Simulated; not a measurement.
# BNH6 (B(NH3)H3): methods side by side

BNH6: 8 atoms, total charge 0, spin state singlet. As SMILES, `[H]B([H])([H])<-N`. The coordinates come from a GFN2-xTB relaxation.

Each level gives the vertical electron affinity (to the doublet anion) (eV). The values are calculated.

The electron affinity is E(neutral) − E(anion): positive where the electron is bound.

```json
{"level": "BLYP/STO-3G", "kind": "GGA", "program": "unnamed code", "value (eV)": "-10.86", "less FCI/STO-3G": "+2.31", "CPU time (all runs)": "3.3 s"}
{"level": "PBE/STO-3G", "kind": "GGA", "program": "unnamed code", "value (eV)": "-10.88", "less FCI/STO-3G": "+2.29", "CPU time (all runs)": "3.2 s"}
{"level": "revPBE/STO-3G", "kind": "GGA", "program": "unnamed code", "value (eV)": "-10.83", "less FCI/STO-3G": "+2.34", "CPU time (all runs)": "3.2 s"}
{"level": "r2SCAN/STO-3G", "kind": "meta-GGA", "program": "unnamed code", "value (eV)": "-11.14", "less FCI/STO-3G": "+2.03", "CPU time (all runs)": "7 s"}
{"level": "HSE06/STO-3G", "kind": "range-separated hybrid", "program": "unnamed code", "value (eV)": "-11.32", "less FCI/STO-3G": "+1.85", "CPU time (all runs)": "4 s"}
{"level": "BCCD(T)/STO-3G", "kind": "coupled cluster or CI", "program": "unnamed code", "value (eV)": "-13.18", "less FCI/STO-3G": "-0.01", "CPU time (all runs)": "0.45 s"}
{"level": "CCSD(T)/STO-3G", "kind": "coupled cluster or CI", "program": "unnamed code", "value (eV)": "-13.17", "less FCI/STO-3G": "0.00", "CPU time (all runs)": "0.36 s"}
{"level": "CCSDT(Q)/STO-3G", "kind": "coupled cluster or CI", "program": "unnamed code", "value (eV)": "-13.17", "less FCI/STO-3G": "0.00", "CPU time (all runs)": "1.9 s"}
{"level": "FCI/STO-3G", "kind": "exact in the basis", "program": "unnamed code", "value (eV)": "-13.17", "less FCI/STO-3G": "0.00", "CPU time (all runs)": "3.7 min"}
```

FCI/STO-3G is exact within its basis and frozen core, so for wave-function methods in that basis the difference is their error; functionals converge differently with the basis, so for them it is only a difference. The values span -13.18 to -10.83 eV. All rows use very small basis sets, so none should be taken for the real molecule's value. Negative values mean that the anion is unbound at that level; they are set by how diffuse the basis is and aren't properties of the molecule, whose anion may well be bound. Times are those of the runs behind each value, whatever else they computed, on shared processors: orders of magnitude only.

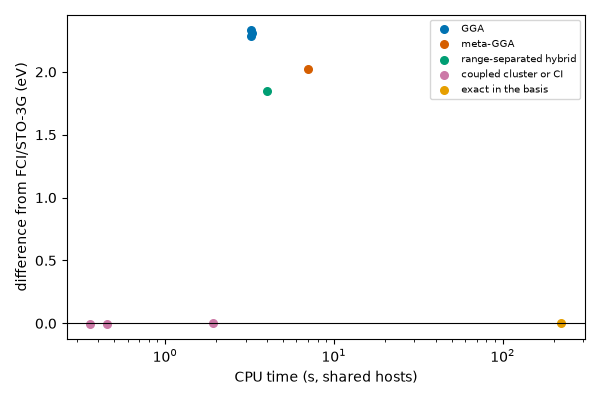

Difference from FCI/STO-3G against processor time, one point a level.

Hardware used for the timed run behind this: one thread of Arm Neoverse V1. The host was shared, and the program was a development build.
